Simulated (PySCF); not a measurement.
## Electronic structure of C$_{2}$H$_{5}$F$_{3}$P$_{2}$Si (SMILES FC(F)=C(F)[SiH](P)P) in real space

Input file:

```
{"job": {"kind": "uv", "xc": "CAM-B3LYP", "basis": "def2-SVPD", "ip": true}, "charge": 0, "multiplicity": 1}
F     -1.454519    -1.470602    -2.131646
C     -1.822842    -1.413260    -0.876821
F     -2.879512    -2.142617    -0.648339
C     -1.175558    -0.690493     0.043999
F     -1.653865    -0.728171     1.301724
Si     0.334266     0.389133    -0.242963
P      2.057802    -0.542394     0.891732
P     -0.213544     2.426614     0.574297
H      0.553257     0.480407    -1.715178
H      3.006610     0.382955     0.355036
H      2.313957    -1.528331    -0.112093
H      1.145614     2.868793     0.628074
H     -0.206291     1.951394     1.922239
```

Command:

```sh
OMP_NUM_THREADS=1 python probes_run.py task.json out
```

Geometry: PBE0-D3(BJ)/def2-SVP.

Level of theory: CAM-B3LYP/def2-SVPD, SCF density, gas phase in PySCF 2.14.0.

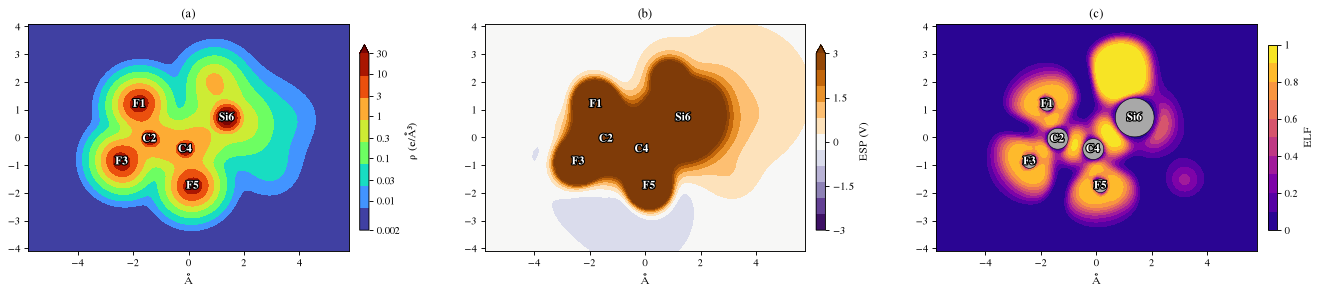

Figure 1. (a) total electron density; (b) electrostatic potential; (c) ELF on the plane of atoms C2, C4 and F5. Grey discs cover the atomic cores in the ELF map.

Q: What do the fields say about this system?

A:
- The plane passes through F, C and Si nuclei.
- C–F (1.30 Å): ρ at the midpoint is about 2.6 e/Å³; the ELF peaks at about 0.85 between the atoms (a shared but strongly polarised pair).
- C–C (1.34 Å): ρ is about 2.3 e/Å³ halfway; the ELF peaks at about 0.95 between the atoms; a short, multiple covalent bond.
- C–Si (1.88 Å): ρ is about 0.95 e/Å³ halfway; the ELF peaks at about 1 between the atoms: a shared electron pair.
- C–F (1.35 Å): ρ at the midpoint is about 2.2 e/Å³, with its minimum of 1.7 e/Å³ about 0.5 Å from C; the ELF peaks at about 0.85 between the atoms; a polar covalent bond.
- The ELF also peaks beside F5, F3 and F1, away from the bonds: lone-pair regions.
- In this plane, outside the dense part of the molecule, the potential is most negative (−0.7 V) near F5.

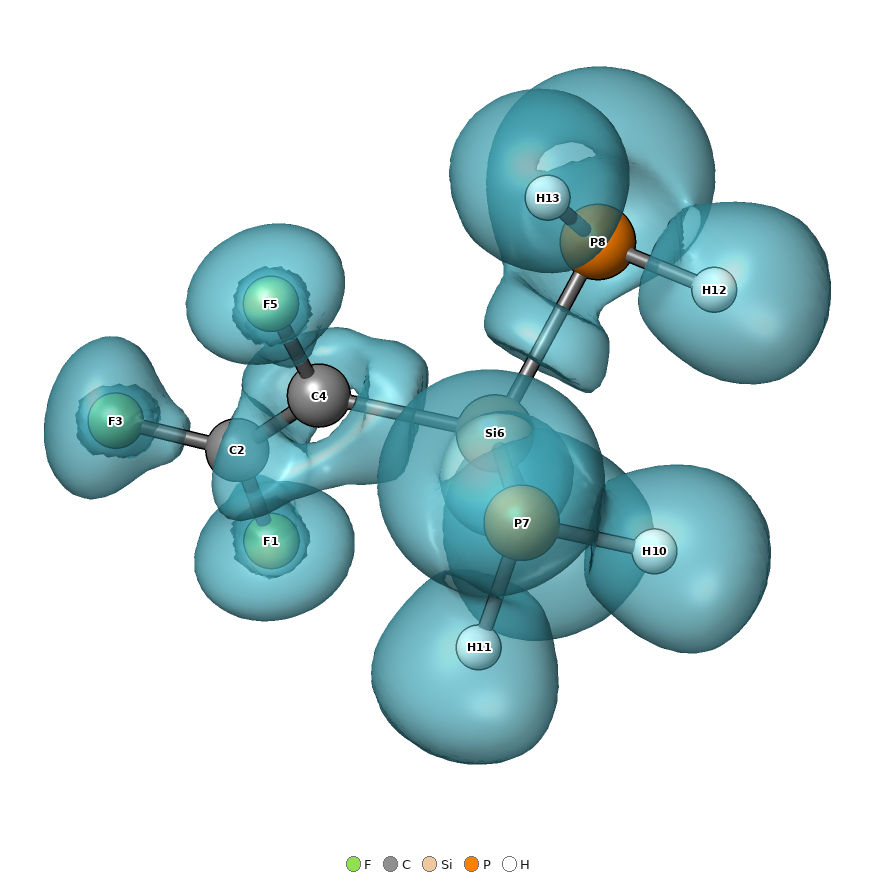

Figure 2. Isosurface of the ELF at 0.75 (cyan), seen at a tilt. Core shells and regions of very low density are left out.

Q: Describe the localisation domains.

A: The ELF exceeds this value in one region around a hydrogen nucleus, one region on C in which the atom's valence shell and bonds are merged, three regions on F in which the atom's valence shell and bonds are merged and two joined regions spread over several atoms (H, P), in which their bonds and any lone pairs are merged.

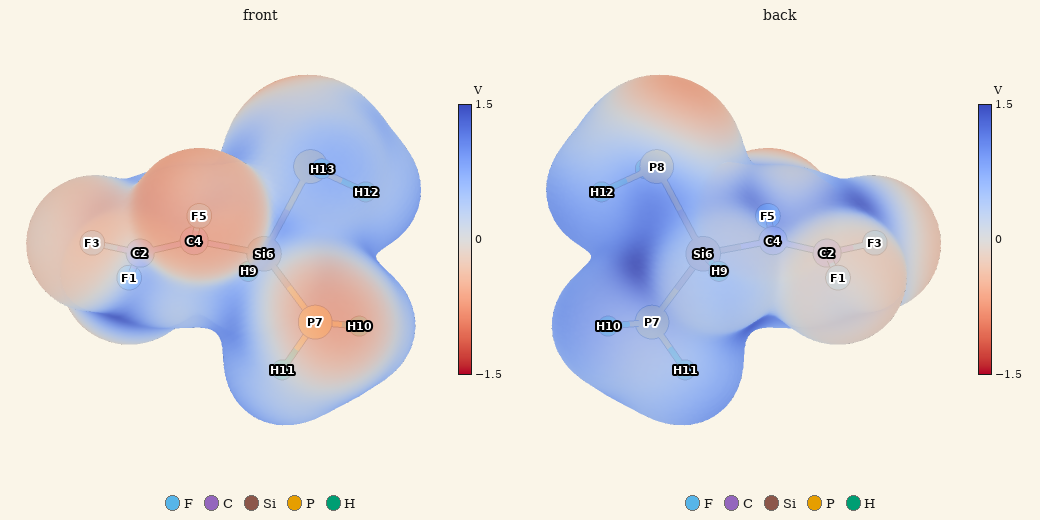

Figure 3. The molecular electrostatic potential painted on the density surface at 0.002 e/bohr³, seen from the front and from behind; red is negative and blue positive.

Q: Where is the surface potential most negative and most positive?

A: The most negative region (about −0.7 V) lies over F5 and P7, the most positive (about +1.3 V) over C2 and Si6.

Q: How polar is the molecule by this calculation?

A: Its dipole moment is 1.92 D.

Timing: the TDDFT CAM-B3LYP/def2-SVPD run behind this (13 atoms in its input) took 5.1 min (wall time) on one thread of Arm Neoverse V2, with a peak memory of 1 GiB. The host was shared, so the time is rough.
